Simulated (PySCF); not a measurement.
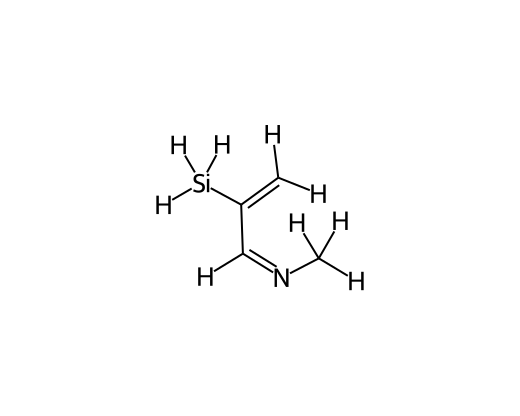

The drawing above gives the connectivity. The geometry was computed by an optimisation with GFN2-xTB. No frequency run is at hand to confirm it as a minimum.

Describe the 3D structure.

Formula C4H9NSi. As SMILES it reads `C=C([SiH3])/C=N\C`. It has no ring. Among its groups: alkene, imine, Si–H bond. This geometry has C1 symmetry. Coordination: 3 C trigonal planar; 1 Si tetrahedral; 1 N bent; 1 C tetrahedral.

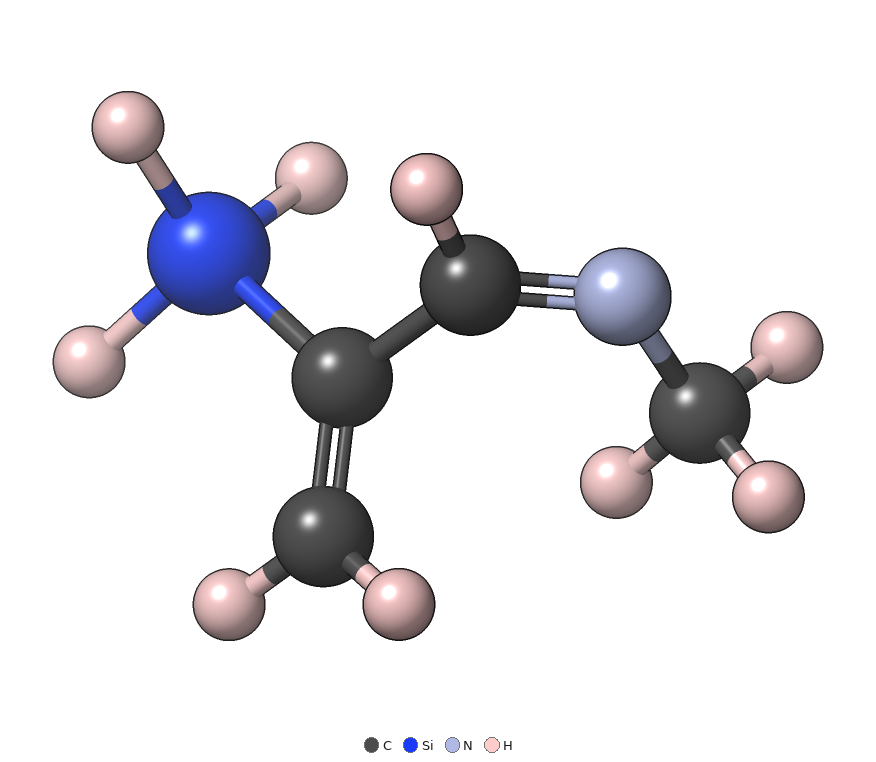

Run time: the B3LYP/pcJ-1 indirect spin-spin coupling run behind this (15 atoms in its input) took 1.9 min on one thread of Intel Xeon at 2.5 GHz, with a peak memory of 1 GiB. The host was shared with other jobs, which can slow a run.
